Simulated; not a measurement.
The uranium ion U⁸⁰⁺ in the configuration [Ne] 3s2. Theory: scalar-relativistic Kohn-Sham, BLYP, spin-polarised, spherical densities, finite nucleus (computed with the in-house radial solver).

```
Z 92
configuration [Ne] 3s2 3p0 4s0
relativity scalar-relativistic
functional b88,lyp
spin polarised
nucleus finite rms 5.8571 fm
c 137.035999084
```

Wanted: the number of electrons inside radius r (solid) and the radial density 4πr²ρ (dashed).

The count levels off at 12 electrons. Half of them lie within 0.0490 bohr, 90 % within 0.130 bohr and 99 % within 0.216 bohr. The radial density has a minimum at 0.0189 bohr, where the count stands at 1.9; this parts the shells that the density resolves.

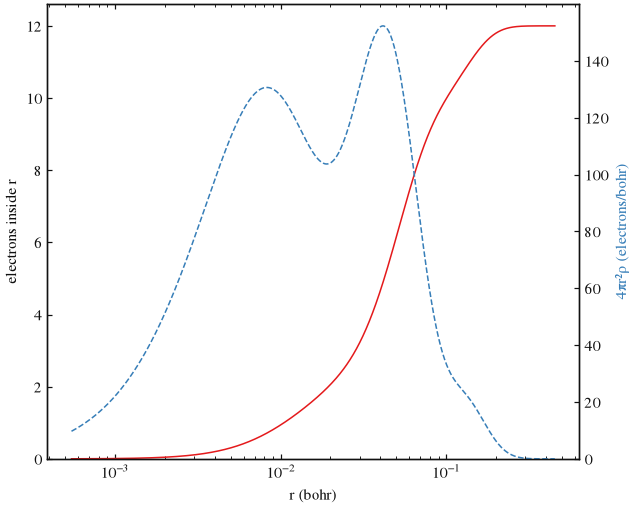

Run time: the run behind this took 0.08 s (wall time) on one thread (processor not recorded).
